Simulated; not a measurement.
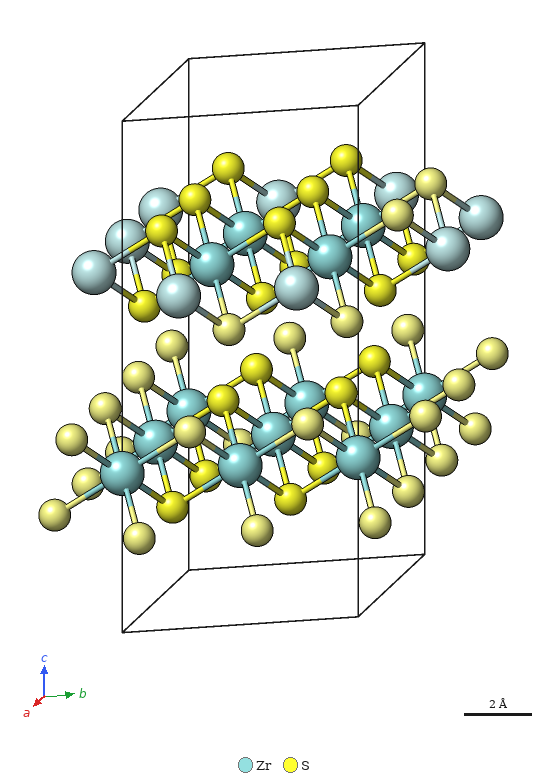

*The input geometry (ball-and-stick view of the 2 × 2 repeat of the cell, with the vacuum cut short, seen slightly off an axis; neighbours outside the cell are drawn fainter). An atom can appear more than once, as a periodic image.*

Near neighbours in the periodic cell (some may lie outside the picture): Zr has 6 S at 2.56 Å; S has 3 Zr at 2.56 Å.

## Single-point calculation of ZrS₂

- system: ZrS₂ (slab, 6 atoms in the cell)
- method: DFT, PBEsol, dispersion d3bj, plane waves, PAW, PAW set soft_1, no spin polarisation

Figures and captions count atoms from 1; the log counts them from 0 in places.

### The input
```yaml
crystal:
  lattice:
    - [3.6492443529, 0.0, 0.0]
    - [-1.8246221765, 3.1603383142, 0.0]
    - [0.0, 0.0, 23.334616013]
  atoms:
    - { symbol: Zr, position: [0.0, 0.0, 0.2553541868] }
    - { symbol: S, position: [0.3333333333, 0.6666666667, 0.3176538298] }
    - { symbol: S, position: [0.6666666667, 0.3333333333, 0.1928465417] }
    - { symbol: Zr, position: [-0.3333333333, 0.6666666667, 0.5131092147] }
    - { symbol: S, position: [0.0, 1.3333333333, 0.5756113773] }
    - { symbol: S, position: [0.3333333333, 1.0, 0.4508096601] }
kpoints:
  mp_grid: { grid: [9, 9, 1] }
hamiltonian:
  xc: pbesol
  pseudopotentials: { kind: paw, paw: { folder: soft_1 } }
  dispersion: d3bj
scf:
  occupations: { method: gaussian, width: 0.025 }
output:
  forces: true
  eigenvalues: true
efield:
  axis: 3
  dipole_correction: true
  ramp_width: 0.04
```

Machine: 1 thread of Arm Neoverse V2, 24 GiB of memory available, shared host.

Run as:
```bash
dft run input.yaml --threads 1 --pin off --max-ram 3072MiB --backend cpu --events-out ev --progress --plain --runs-dir out
```

### The program's output
```
Warning: [file] the record states the generating functional pbe (its physics header spells it `PBE`), which answers neither for hamiltonian.xc's functional nor for the pbesol family's — results may be inconsistent (PPs are generated against a specific XC)
Warning: [file] the record states the generating functional pbe (its physics header spells it `PBE`), which answers neither for hamiltonian.xc's functional nor for the pbesol family's — results may be inconsistent (PPs are generated against a specific XC)
Engine: dft, aarch64-unknown-linux-gnu
Pseudopotentials: kind: paw
Pseudopotential: Zr, paw, valence charge 12, recommended cutoff 420 eV (normal), [file]
Pseudopotential: S, paw, valence charge 6, recommended cutoff 420 eV (normal), [file]
Functional definition: PBEsol
  exchange = pbesol_x
  correlation = pbesol_c
Crystal: 6 atoms, lattice volume = 269.115 Å³
Basis set: ecut = 420 eV, 5189 PW (Γ), exchange–correlation on 50×50×320 points (8 copies of the dense FFT grid, shifted against one another)
Bands: 30, of which v1, the nominal top of the filled ones, is band 24 counted from 1 (23 counted from 0)
Symmetry: 1 space group operations
Space group: P1 (ITA 1), of the structure as read, at distance tolerance 6.5e-5 Å
k-points: 41 of 81 (time reversal used)
Non-local potential: Zr, projectors of the file, l = 0: 3, l = 1: 2, l = 2: 2, l = 3: 1
Non-local potential: S, projectors of the file, l = 0: 2, l = 1: 2, l = 2: 1
PAW form: soft (Blöchl's): semilocal exchange-correlation on the pseudo side does not see the compensation charge
PAW frozen core: Zr, regenerated for the run's functional, and the local potential with it (the file was generated under x = pbe(κ = 0.804, μ = 0.2195149727645171), c = pbe(β = 0.06672455060314922))
PAW frozen core: S, regenerated for the run's functional, and the local potential with it (the file was generated under x = pbe(κ = 0.804, μ = 0.2195149727645171), c = pbe(β = 0.06672455060314922))
PAW one-centre angular grid: Zr, 590 points (default); XC on 64 Gauss nodes
PAW one-centre angular grid: S, 110 points (default); XC on 64 Gauss nodes
Initial density: superposition of atomic densities (neutral atoms: chi_scale 0, normalization atom)
Initial wavefunctions: pseudopotential atomic-orbital guess
Functional: x = pbesol(κ = 0.804, μ = 0.12345679012345678), c = pbesol(β = 0.046)
SCF iter   1: F=—  HF=-11809.345586 eV  |F-HF|=—  |Δ(HF+E_count)|=         —  Δρ=3.45e-2  dr2=4.99e0  ethr=3.10e-3  p=-0.000 e·Å  D=-2.87e-9 V/Å  ΔV_dip=0.00 eV  dr2_dipole=2.19e-8  V_vac-E_F(+/−)=7.26/7.26 eV  ⟨swp⟩=8.8  Hψ=6850  notcnv=0
efield: sawtooth ramp at fractional position 0.8642 (placed from the atoms, in the widest stretch of the axis that holds none; the zero of the levels goes with the place), width 0.0400; the density the first Hamiltonian is built on has a dipole p = -0.000 e·Å; the dipole correction subtracts the counter field D = -2.87e-9 V/Å, which shifts the + side's vacuum level by +0.00 eV against the − side's; the planar-averaged density in the ramp window peaks in size at 4.3e-8 e/Å³
preconditioner: auto → Resta (q_TF=auto, 2.047 Å⁻¹)  ε∞=3.6  [insulator: Δε(μ)=1.755 eV  Ē_g=7.934 eV  σ=0.025 eV  W_gap=1.00  n_scr=32 (ndim 8)  ℏωp=12.8 eV  f_vac=0.469  D(μ)=0.00/eV (n_scr^D=0)  ε∞_Penn≈3.6  vacuum switching on, ρ_ref=4.6e-3 e/Å³]
SCF iter   2: F=—  HF=-11807.910844 eV  |F-HF|=—  |Δ(HF+E_count)|=    1.43e0  Δρ=1.35e-2  dr2=6.90e-1  ethr=3.10e-3  p=-0.000 e·Å  D=-2.64e-5 V/Å  ΔV_dip=0.00 eV  dr2_dipole=1.00e-7  V_vac-E_F(+/−)=6.81/6.81 eV  ⟨swp⟩=4.0  Hψ=2979  notcnv=0  defer=81
SCF iter   3: F=—  HF=-11807.786481 eV  |F-HF|=—  |Δ(HF+E_count)|=   1.24e-1  Δρ=6.24e-3  dr2=1.02e-1  ethr=1.44e-3  p=0.000 e·Å  D=4.16e-5 V/Å  ΔV_dip=-0.00 eV  dr2_dipole=1.01e-7  V_vac-E_F(+/−)=6.33/6.34 eV  ⟨swp⟩=2.0  Hψ=1794  notcnv=0  defer=81
SCF iter   4: F=—  HF=-11807.777201 eV  |F-HF|=—  |Δ(HF+E_count)|=   9.28e-3  Δρ=2.00e-3  dr2=1.27e-2  ethr=2.13e-4  p=-0.000 e·Å  D=-2.51e-5 V/Å  ΔV_dip=0.00 eV  dr2_dipole=1.75e-7  V_vac-E_F(+/−)=6.16/6.16 eV  ⟨swp⟩=2.4  Hψ=1916  notcnv=0  defer=81
SCF iter   5: F=—  HF=-11807.779599 eV  |F-HF|=—  |Δ(HF+E_count)|=   2.40e-3  Δρ=5.40e-4  dr2=3.89e-3  ethr=2.65e-5  p=0.000 e·Å  D=1.18e-4 V/Å  ΔV_dip=-0.00 eV  dr2_dipole=1.16e-6  V_vac-E_F(+/−)=5.99/5.99 eV  ⟨swp⟩=2.0  Hψ=1849  notcnv=0  defer=81
SCF iter   6: F=—  HF=-11807.779536 eV  |F-HF|=—  |Δ(HF+E_count)|=   6.30e-5  Δρ=2.87e-4  dr2=7.08e-4  ethr=8.10e-6  p=-0.000 e·Å  D=-2.53e-5 V/Å  ΔV_dip=0.00 eV  dr2_dipole=1.83e-7  V_vac-E_F(+/−)=5.99/5.99 eV  ⟨swp⟩=2.0  Hψ=1602  notcnv=0  defer=81
SCF iter   7: F=—  HF=-11807.779740 eV  |F-HF|=—  |Δ(HF+E_count)|=   2.04e-4  Δρ=8.67e-5  dr2=5.62e-5  ethr=1.48e-6  p=0.000 e·Å  D=2.93e-5 V/Å  ΔV_dip=-0.00 eV  dr2_dipole=1.69e-8  V_vac-E_F(+/−)=5.96/5.96 eV  ⟨swp⟩=2.0  Hψ=1685  notcnv=0  defer=81
SCF iter   8: F=—  HF=-11807.779826 eV  |F-HF|=—  |Δ(HF+E_count)|=   8.53e-5  Δρ=3.09e-5  dr2=7.72e-6  ethr=1.17e-7  p=-0.000 e·Å  D=-2.14e-5 V/Å  ΔV_dip=0.00 eV  dr2_dipole=1.49e-7  V_vac-E_F(+/−)=5.94/5.94 eV  ⟨swp⟩=2.0  Hψ=1757  notcnv=0  defer=81
SCF iter   9: F=—  HF=-11807.779826 eV  |F-HF|=—  |Δ(HF+E_count)|=   9.88e-8  Δρ=1.30e-5  dr2=2.68e-6  ethr=1.61e-8  p=0.000 e·Å  D=1.30e-4 V/Å  ΔV_dip=-0.00 eV  dr2_dipole=1.39e-6  V_vac-E_F(+/−)=5.94/5.94 eV  ⟨swp⟩=2.0  Hψ=1673  notcnv=0  defer=81
SCF iter  10: F=-11807.779825 eV  HF=-11807.779825 eV  |F-HF|=6.86e-9  |Δ(HF+E_count)|=   3.96e-7  Δρ=3.04e-6  dr2=3.17e-8  ethr=2.08e-10  p=0.000 e·Å  D=1.47e-5 V/Å  ΔV_dip=-0.00 eV  dr2_dipole=3.46e-10  V_vac-E_F(+/−)=5.94/5.94 eV  ⟨swp⟩=14.6  Hψ=7395  notcnv=0
SCF 1 converged in 10 iterations: F = -11807.779825 eV  dr2 = 3.17e-8
  greatest PAW one-centre occupation: 0.995 electrons in one spin orbital (limit 2), on the Zr atom at site 3 (counted from 0), in its partial waves of l = 0
```

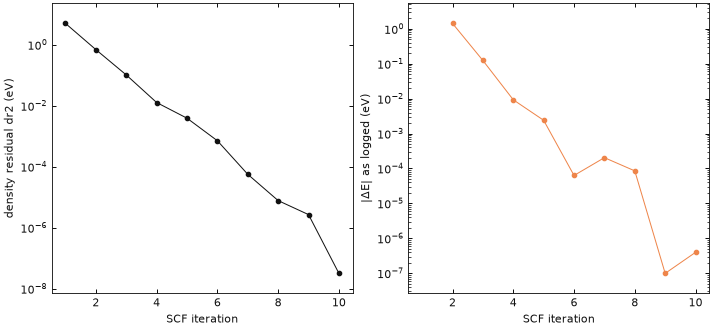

*Convergence of the self-consistent field: density residual dr2 and size of the energy change against the SCF iteration.*

The residual falls at every step.

```
SCF converged after 10 iterations
Free energy (F): -11807.779825 eV
Harris-Foulkes:  -11807.779825 eV  (|F-HF|=6.86e-9)
Internal energy: -11807.779825 eV  (E = F + TS)
E sigma→0 (E₀):  -11807.779825 eV
Fermi energy:    0.789919 eV
Dipole field:    D = 0.000036 V/Å  (p = 0.000054 e·Å, saw-weighted, corrected)
Work function:   Φ+ = 5.9397 eV   Φ− = 5.9406 eV
Levels:          The Fermi level and band energies are counted from a zero that moves with the ramp; work functions are not
--- Per-component energies (eV) ---
  E_band       = -647.715805
  E_kinetic    = 1052.028734
  E_local      = -21721.063509  (includes V_loc(G=0)·N_el)
  E_nonlocal   = 287.293920
  E_hartree    = 10328.770367
  E_xc         = -659.703009
  E_vxc        = -695.301948  (∫ρ·V_xc dr)
  E_paw        = -8187.667744  (= ΣΔE_a)
  E_vpaw       = -228.219878  (= ΣTr[D̂ρ^β])
  E_aug_tail   = -0.000048  (compensation charges beyond the density's cutoff)
  E_efield     = 0.000000  (sawtooth field / dipole correction)
  E_vefield    = -0.000000  (∫n·V_field dr)
  E_ewald      = 7093.487633
  E_disp       = -1.505409  (pairwise vdW)
  E_core_change = 0.579239  (= ΣΔE_core)
  E_smearing   = -0.000000  (= −TS)
  E_closure    = -0.000000  (closes the sum)
  Σ components = -11807.779825   (vs F -11807.779825, Δ=0.00e0)
--- Forces (eV/Å), atoms counted from 1 ---
  atom   1  Zr    -0.00431482    -0.00218646     0.02033592
  atom   2  S      0.00913070    -0.02647610    -0.17086791
  atom   3  S      0.00404080    -0.00821559     0.24629073
  atom   4  Zr     0.00431391     0.00218517    -0.02129640
  atom   5  S     -0.00404073     0.00821745    -0.24508392
  atom   6  S     -0.00912945     0.02647549     0.17061602
  max |Σ_I F_I| component: 5.57e-6 eV/Å
--- Band table (eV; the first three rows and the last of 41) ---
  k-point 0: bands = ["-48.4225", "-48.4225", "-26.5291", "-26.5289", "-26.3695", "-26.3694", "-26.3674", "-26.3674", "-12.2312", "-12.1000", "-11.0712", "-10.8901", "-3.8423", "-3.2752", "-2.3485", "-2.3477", "-2.3285", "-2.3284", "-0.9919", "-0.0963", "0.2654", "0.2670", "0.3266", "0.3310", "1.9293", "1.9299", "1.9370", "1.9375", "2.7457", "3.0123"]
  k-point 1: bands = ["-48.4201", "-48.4201", "-26.5219", "-26.5216", "-26.4012", "-26.4012", "-26.3766", "-26.3766", "-12.1031", "-11.9718", "-11.0816", "-10.9138", "-3.6901", "-3.1431", "-2.6449", "-2.5158", "-2.2701", "-2.2562", "-0.6401", "-0.5438", "-0.4451", "-0.0633", "-0.0206", "0.1093", "1.9968", "2.0088", "2.3391", "2.3551", "2.9149", "3.2260"]
  k-point 2: bands = ["-48.4140", "-48.4139", "-26.5050", "-26.5048", "-26.4839", "-26.4839", "-26.3949", "-26.3948", "-11.7714", "-11.6410", "-11.0990", "-10.9660", "-3.3758", "-3.0033", "-2.9199", "-2.5802", "-2.1262", "-2.1049", "-1.7803", "-1.7401", "-0.5200", "-0.4853", "-0.2884", "0.0702", "1.7600", "1.8339", "2.9828", "3.0059", "3.2931", "3.5923"]
  k-point 40: bands = ["-48.4034", "-48.4034", "-26.6114", "-26.6113", "-26.4711", "-26.4710", "-26.4410", "-26.4410", "-11.3253", "-11.1899", "-10.9566", "-10.8526", "-3.6496", "-3.5842", "-2.9425", "-2.7246", "-2.2648", "-2.0622", "-2.0032", "-1.6925", "-1.2074", "-1.1197", "-0.8604", "-0.5292", "1.8134", "1.8754", "3.3093", "3.4583", "3.9187", "3.9441"]
```

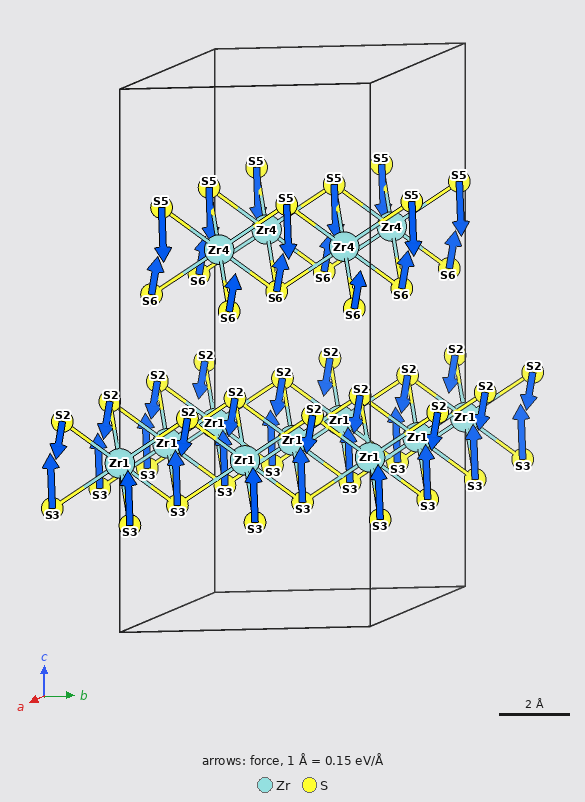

*Forces on the atoms as blue arrows (ball-and-stick view of the 2 × 2 repeat of the cell, with the vacuum cut short, seen slightly off an axis; bonded neighbours outside the cell are drawn too; atoms are numbered from 1 in the order of the input).*

The largest act on S3, S5 (0.25 eV/Å); S2, S6 (0.17 eV/Å). The geometry is not a stationary point of this energy.

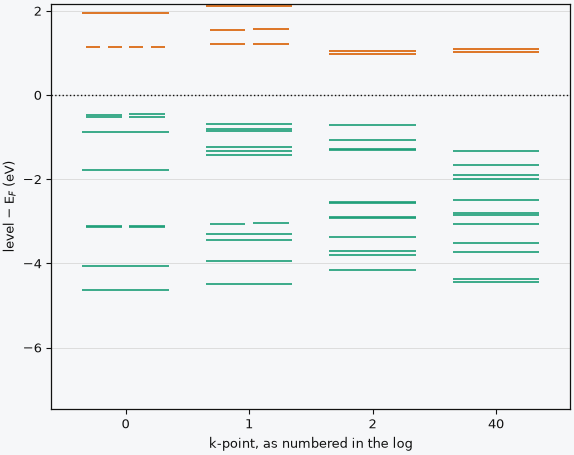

*Kohn–Sham levels near the Fermi level (dotted) at the few k-points that the log prints; levels within 0.02 eV of each other stand side by side.*

Among these points the highest filled and lowest empty levels are 1.43 eV apart; the gap on the full mesh, 0.92 eV, has an edge at a point that isn't printed.

### Summary

```json
{"quantity": "outcome", "value": "converged"}
{"quantity": "electrons treated", "value": "48"}
{"quantity": "free energy", "value": "−11807.7798 eV"}
{"quantity": "Fermi energy", "value": "0.790 eV"}
{"quantity": "gap on the k-point mesh", "value": "0.92 eV"}
{"quantity": "largest force (length of the vector)", "value": "0.246 eV/Å"}
{"quantity": "wall time", "value": "30 s"}
{"quantity": "peak memory", "value": "0.55 GiB"}
```

### Notes

Settings chosen away from the usual ones: scf.occupations.width set to 0.025 (from 0.05); hamiltonian.xc set to pbesol (from pbe); basis.ecutwfc removed. Warnings of the run: the PAW datasets were made with another functional.
